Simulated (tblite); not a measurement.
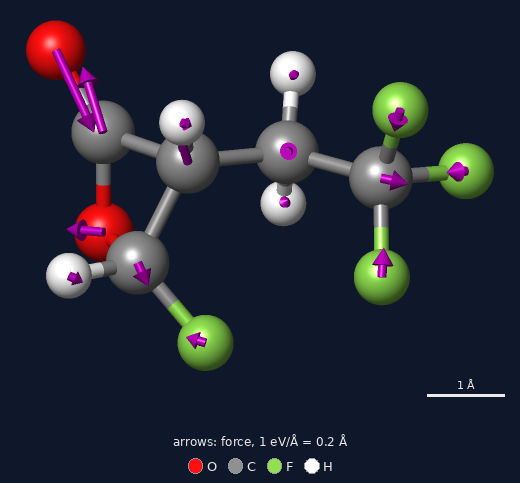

Starting geometry of C5H4F4O2 with the computed forces as purple arrows. The picture is a ball-and-stick view, seen from a free direction.

Theory: GFN2-xTB geometry optimisation, gas phase in tblite. 

Is this structure relaxed? If not, where do the atoms go?

It isn't relaxed: the largest force vector, on an O atom, is 6.02 eV/Å. The final displacements have little in common with the starting forces (cosine between the two patterns 0.20). The atom that moves furthest after the best rigid fit is an O atom (0.92 Å). Largest moves by element: O 0.92 Å, F 0.81 Å, H 0.77 Å, C 0.14 Å. Some distances before and after: C–O 1.263 → 1.179 Å, C–F 1.400 → 1.336 Å, C–C 1.484 → 1.545 Å, C–F 1.382 → 1.343 Å. Bond angles that change, for instance: O–C–O 138.8° → 130.0°, C–C–C 108.6° → 117.0°, O–C–C 87.4° → 93.6°. The energy falls by 32.0 kcal/mol in 73 geometry steps. The run took 0.45 s on 1 thread of Arm Neoverse V1 (shared host).
